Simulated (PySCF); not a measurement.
| atom | x (Å) | y (Å) | z (Å) |
| --- | --- | --- | --- |
| Si | 0.0833 | 0.1482 | 0.5063 |
| C | 0.3861 | 0.1396 | 2.3798 |
| C | 0.5151 | 1.4796 | 3.1000 |
| H | 1.2948 | -0.4666 | 2.5464 |
| H | -0.4333 | -0.4512 | 2.8276 |
| H | 0.7073 | 1.3494 | 4.1774 |
| H | 1.3347 | 2.0910 | 2.6939 |
| H | -0.4016 | 2.0849 | 3.0130 |
| C | 1.7025 | 0.4590 | -0.4157 |
| C | 2.3503 | 1.8075 | -0.1127 |
| H | 1.4988 | 0.3702 | -1.4950 |
| H | 2.4026 | -0.3615 | -0.1784 |
| H | 3.2246 | 1.9988 | -0.7551 |
| H | 1.6374 | 2.6340 | -0.2613 |
| H | 2.6979 | 1.8669 | 0.9303 |
| N | -1.0929 | 1.4045 | 0.2656 |
| C | -1.8750 | 1.7479 | -0.9101 |
| C | -3.2028 | 0.9917 | -0.9610 |
| C | -1.0795 | 1.5273 | -2.1885 |
| H | -1.4881 | 1.7853 | 1.1179 |
| H | -2.1091 | 2.8286 | -0.8539 |
| H | -3.0160 | -0.0859 | -1.0931 |
| H | -3.8351 | 1.3357 | -1.7954 |
| H | -3.7694 | 1.1299 | -0.0267 |
| H | -0.8248 | 0.4616 | -2.3029 |
| H | -1.6679 | 1.8300 | -3.0673 |
| H | -0.1471 | 2.1105 | -2.1809 |
| N | -0.6023 | -1.3579 | -0.0626 |
| C | 0.0201 | -2.6398 | -0.3693 |
| C | 0.9962 | -3.1084 | 0.7093 |
| C | 0.6756 | -2.6426 | -1.7483 |
| H | -1.5786 | -1.4537 | 0.1933 |
| H | -0.7970 | -3.3817 | -0.4064 |
| H | 1.8610 | -2.4285 | 0.7805 |
| H | 1.3863 | -4.1149 | 0.4903 |
| H | 0.5067 | -3.1338 | 1.6944 |
| H | 1.5246 | -1.9439 | -1.7864 |
| H | 1.0550 | -3.6442 | -2.0056 |
| H | -0.0483 | -2.3364 | -2.5178 |

Geometry: PBE0-D3(BJ)/def2-SVP.

These are results of PBE0/pcSseg-1, SCF density, gas phase, non-relativistic (PySCF), not measurements.

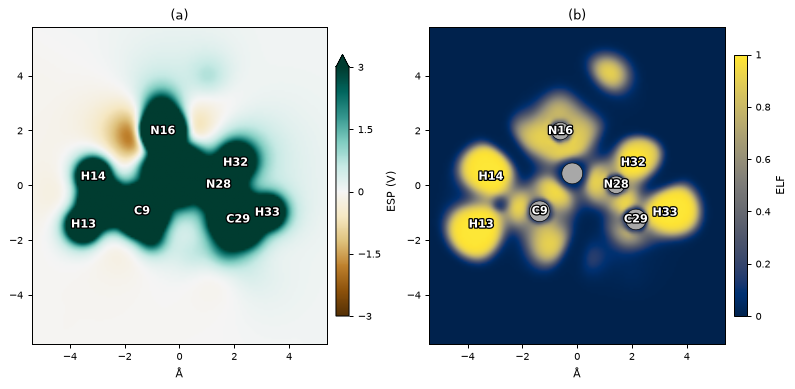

C₁₀H₂₆N₂Si (SiEt2(NHiPr)2). (a) electrostatic potential; (b) ELF on the plane of atoms C29, N28 and H32. Grey discs cover the atomic cores in the ELF map.

### What do the fields say about this system?

- The section cuts through C, H and N sites.
- C–N (1.46 Å): the ELF peaks at about 0.95 between the atoms, as expected for a covalent bond.
- N–H (1.01 Å): the ELF climbs to about 1 towards the hydrogen, as it does in any bond to H (a covalent bond by its length).
- C–H (1.10 Å): the ELF climbs to about 1 towards the hydrogen (an ordinary covalent bond to hydrogen).
- Outside the dense part of the molecule the potential is most negative (−1.8 V) near N16.

The PBE0/pcSseg-1 NMR shielding run behind this (39 atoms in its input) needed 1.7 min of wall time on 2 threads of Intel Xeon 6975P-C, with a peak memory of 2.8 GiB. The host was shared with other jobs, which can slow a run.
